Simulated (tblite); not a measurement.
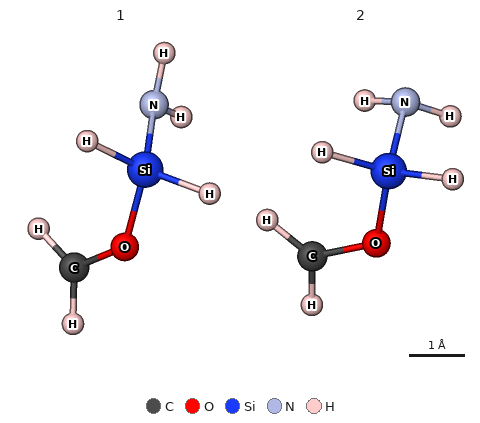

Two geometries of CH6NOSi (multiplicity 2), drawn at one scale. One is the start of a relaxation, the other its converged end. The picture is a ball-and-stick view, seen from a free direction.

All numbers below come from GFN2-xTB geometry optimisation, gas phase (tblite 0.8.0). 

> Which one is relaxed?

Structure 1 is the relaxed one. An H atom moves most after the best rigid fit: 1.39 Å. Largest moves by element: H 1.39 Å, O 0.32 Å, N 0.27 Å, C 0.21 Å, Si 0.07 Å. Some distances before and after: C–O 1.368 → 1.332 Å, N–Si 1.697 → 1.725 Å, H–Si 1.485 → 1.463 Å, H–N 1.029 → 1.009 Å. Bond angles that change, for instance: O–Si–H 111.1° → 97.5°, Si–N–H 106.9° → 119.0°, C–O–Si 121.9° → 133.5°. Among other motions, groups turn about O–Si by about 25°. Over 163 geometry steps the energy falls by 44.7 kJ/mol.

Timing: the GFN2-xTB geometry optimisation behind this (10 atoms in its input) took 0.47 s of wall time on one thread of Arm Neoverse V2, with a peak memory of 0.18 GiB. The host was shared, so the time is rough.
